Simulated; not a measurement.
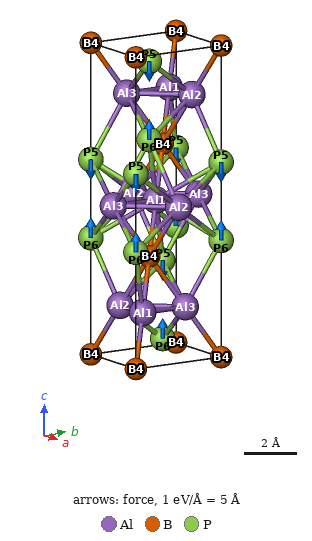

Starting geometry of solid Al3BP2 (a generated structure, set up in R-3m) (coarse preliminary run) with the computed forces as blue arrows. Style: ball-and-stick. Shown: the conventional cell (3 times the calculation's cell), slightly off an axis. Lengths and directions refer to the drawn axes.

Theory: DFT PBE, scalar-relativistic, plane waves, PAW. Settings: plane-wave cutoff 420 eV; k-point mesh 6 × 6 × 6; occupations gaussian; smearing width 0.1 eV; no spin polarisation; cell and atoms relaxed; force threshold 0.04 eV/Å; at most 70 steps.

### What follows when this structure is relaxed?

It isn't relaxed: the largest force vector, on P atoms, is 0.16 eV/Å. Measured relative to the changing cell, the final displacements run against the starting forces (cosine between the two patterns −1.00). After 12 accepted moves (14 points after the start) the energy has fallen by 563 meV per atom. Largest force component: 0.16 eV/Å at the start, 0.0015 eV/Å at the end. The pressure goes from −5.48 to −0.01 GPa. At 2 points the geometry stayed and the basis and grid were re-selected for the new cell (energy shift of 14.1 meV per atom at most each time). The largest moves relative to the cell, 0.037 Å, are those of P5 and P6. P5 goes along +c. Al and B stay in place. The drawn cell changes as follows: a = b 5.145 → 6.213 Å (+20.8 %), c 12.203 → 8.270 Å (−32.2 %); the volume changes by −1.2 %. Among the contacts that change: P5–P6 3.062 → 2.150 Å, Al1–Al2 2.573 → 3.106 Å, Al1–P5 2.939 → 2.459 Å, Al1–P5 (another image) 2.994 → 3.287 Å. New near contacts form: P5–P6 (3.06 → 2.15 Å). Bond angles that change, for instance: Al1–B4–Al2 61.4° → 86.7°, Al1–B4–Al2 118.6° → 93.3°. The space group stays R-3m (No. 166). Cost: 83 s on 1 thread of Intel(R) Xeon(R) Processor @ 2.70GHz, on a shared host, peak memory 0.41 GiB.
